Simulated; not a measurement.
**ClF2H6NSi2 (built from SMILES F[Si](F)([SiH3])Cl.N): search for a transition state**

Aim: find the saddle point of a four-centre ligand exchange that is to form Si1–N7, Si2–H6 and break Si1–Si2, H6–N7, prove it by its vibrations, and relax downhill on both sides to see what it joins.

Computed with an electronic-structure code, Gaussian basis. Level: PBE0-D4, def2-SVP first, then def2-TZVP.

152 further runs of the same task are left out: 152 set aside as unsound or not needed.

**1. Starting geometry**

The guess: 12 atoms, charge 0, spin multiplicity 1.

Atoms are counted from 1 here; the program's logs count them from 0.

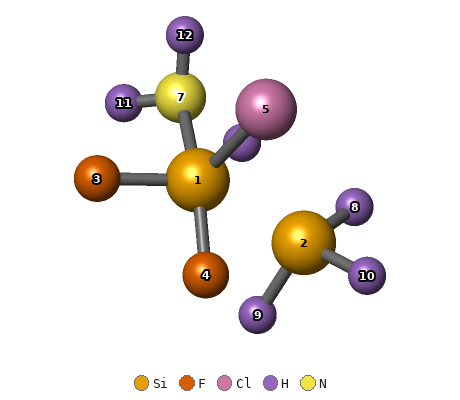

The starting geometry (silicon amber, fluorine orange, chlorine pink, hydrogen purple, nitrogen yellow); atoms are numbered from 1 in the order of the file.

Coordinates:

```mol
ClF2H6NSi2
  3D, bonds by distance, orders not assigned

 12  9  0  0  0  0  0  0  0  0999 V2000
   -0.8636    0.2127   -0.7040 Si  0  0
    0.3651   -1.0921    1.2830 Si  0  0
   -0.9500    0.2333   -2.3249 F   0  0
   -1.8904   -1.0587   -0.6622 F   0  0
   -1.9718    1.6744    0.1168 Cl  0  0
    0.9963    0.3509    0.3084 H   0  0
    0.8024    1.1231   -0.7572 N   0  0
    1.4317   -0.7715    2.2502 H   0  0
    0.7388   -2.3761    0.6864 H   0  0
   -0.8197   -1.3003    2.1103 H   0  0
    1.3831    0.8601   -1.5505 H   0  0
    0.7781    2.1442   -0.7565 H   0  0
  1  3  8  0
  1  4  8  0
  1  5  8  0
  1  7  8  0
  2  8  8  0
  2  9  8  0
  2 10  8  0
  7 11  8  0
  7 12  8  0
M  END
```

Distances that are to change: Si1–N7 1.90 Å, Si2–H6 1.85 Å, Si1–Si2 2.68 Å, H6–N7 1.33 Å.

**2. Constrained relaxation of the guess**

The input, hold/in.yaml:

```yaml
crystal:
  periodic: [false, false, false]
  atoms:
    - {symbol: Si, position_ang: [-0.863600, 0.212700, -0.704000]}
    - {symbol: Si, position_ang: [0.365100, -1.092100, 1.283000]}
    - {symbol: F, position_ang: [-0.950000, 0.233300, -2.324900]}
    - {symbol: F, position_ang: [-1.890400, -1.058700, -0.662200]}
    - {symbol: Cl, position_ang: [-1.971800, 1.674400, 0.116800]}
    - {symbol: H, position_ang: [0.996300, 0.350900, 0.308400]}
    - {symbol: N, position_ang: [0.802400, 1.123100, -0.757200]}
    - {symbol: H, position_ang: [1.431700, -0.771500, 2.250200]}
    - {symbol: H, position_ang: [0.738800, -2.376100, 0.686400]}
    - {symbol: H, position_ang: [-0.819700, -1.300300, 2.110300]}
    - {symbol: H, position_ang: [1.383100, 0.860100, -1.550500]}
    - {symbol: H, position_ang: [0.778100, 2.144200, -0.756500]}
basis:
  gaussian: {orbitals: def2-SVP}
hamiltonian: {xc: pbe0, dispersion: d4}
relax: {f_tol: 0.04, max_steps: 150, escape_saddle: false, constraints: [{distance: [0, 6]}, {distance: [1, 5]}, {distance: [0, 1]}, {distance: [5, 6]}]}
```

On the command line:

```
> dft run in.yaml --threads 5 --pin off --events-out ev --progress --plain --max-ram 66560MiB --backend cpu
```

Further steps of the session: A starting Hessian; Saddle search in the small basis; Saddle search in triple zeta; Vibrations at the point found; Relaxing after a step of 0.30 Å one way along the mode; Relaxing after a step of 0.30 Å the other way along the mode.

What does the calculation give? Wanted: imaginary mode; barrier from the start side; barrier from the end side; energy of the step; pairs that change; zero-point energy at the saddle.

**Answer**, as computed:

| quantity | value |
| --- | --- |
| imaginary mode | 1164i cm⁻¹ |
| barrier from the start side | 182.3 kJ/mol |
| barrier from the end side | 227.0 kJ/mol |
| energy of the step | -44.7 kJ/mol |
| pairs that change | Si1–N7 formed, Si2–H6 formed, Si1–Si2 broken, H6–N7 broken |
| zero-point energy at the saddle | 1.765 eV |

What this shows: The point has a single imaginary mode (1164i cm⁻¹), as a transition state must. Going downhill both ways gives the intended start and end. At PBE0-D4/def2-TZVP the electronic barrier is 182.3 kJ/mol, about 74 kT at 298 K, and the step runs 44.7 kJ/mol downhill. With so stiff a mode tunnelling counts: Wigner's rough correction is a factor of 2.3 at 298 K. A step off the saddle overshot and began above it in energy, so the link to its end is likely but not proven. The ends are the nearest minima, not always the lowest complexes.

Cost: 160 of the runs behind this (inputs of 4 to 12 atoms) took 0.2 s to 2.6 min of wall time each (median 4.1 s), on 5 threads of AMD EPYC 7R13, plus one NVIDIA H100 GPU for 64 of the runs. For example: PBE0-D4/def2-SVP (5 runs, 12 atoms), 1.2 s to 2.4 min each on 5 threads; PBE0-D4/def2-TZVP relaxation (4 runs, 4 to 8 atoms), 1.3 to 35 s each on 5 threads, plus one NVIDIA H100 GPU for 2 of the runs; PBE0-D4/def2-TZVP (2 runs, 12 atoms), 71 to 95 s each on one NVIDIA H100 GPU, with 5 threads; PBE0-D4/def2-TZVP vibrational analysis (7 runs, 4 to 12 atoms), 4.4 s to 2.6 min each on 5 threads, plus one NVIDIA H100 GPU for 5 of the runs. This isn't a like-for-like benchmark. The hosts and some GPUs were shared, so the times are rough. The program was a development build.
